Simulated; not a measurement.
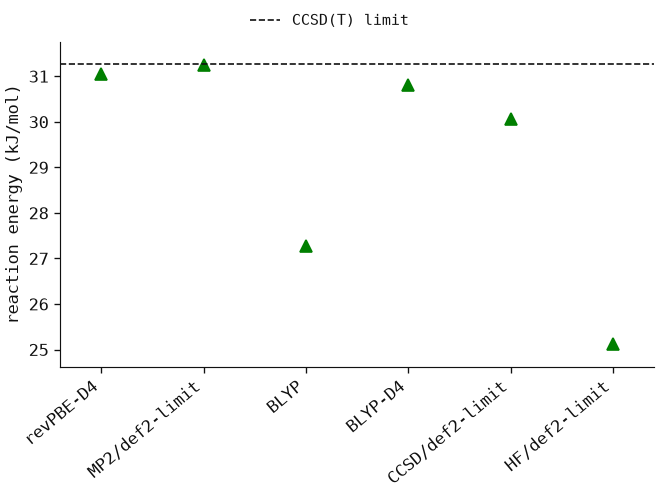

Electronic reaction energy of BSi₂H₇O₂ (OBO[SiH2][SiH3]) + BH₂OF (OBF) → B₂H₃O₂F (OBOBF) + Si₂H₆O (O[SiH2][SiH3]) (SMILES in brackets) at several levels (functionals in def2-TZVPP unless a basis is named), isolated molecules at PBE0-D4 triple-zeta geometries, minima by their frequencies, no zero-point or thermal terms. The line is frozen-core CCSD(T) at the basis limit (MP2 extrapolated from triple and quadruple zeta, plus CCSD(T) less MP2 in a smaller set). No dispersion term is added to BLYP.

Question: Which level comes closest to the line (CCSD(T) limit), and which misses most?

Answer: Closest MP2/def2-limit (31.3 kJ/mol), against 31.3 kJ/mol; farthest HF/def2-limit (25.1 kJ/mol).

Question: Give the values.

Answer:
```
          level  kJ/mol  less CCSD(T) limit
      revPBE-D4    31.0                −0.2
 MP2/def2-limit    31.3                 0.0
           BLYP    27.3                −4.0
        BLYP-D4    30.8                −0.5
CCSD/def2-limit    30.1                −1.2
  HF/def2-limit    25.1                −6.1
  CCSD(T) limit    31.3                 0.0
```

Note: one conformer of each flexible molecule.
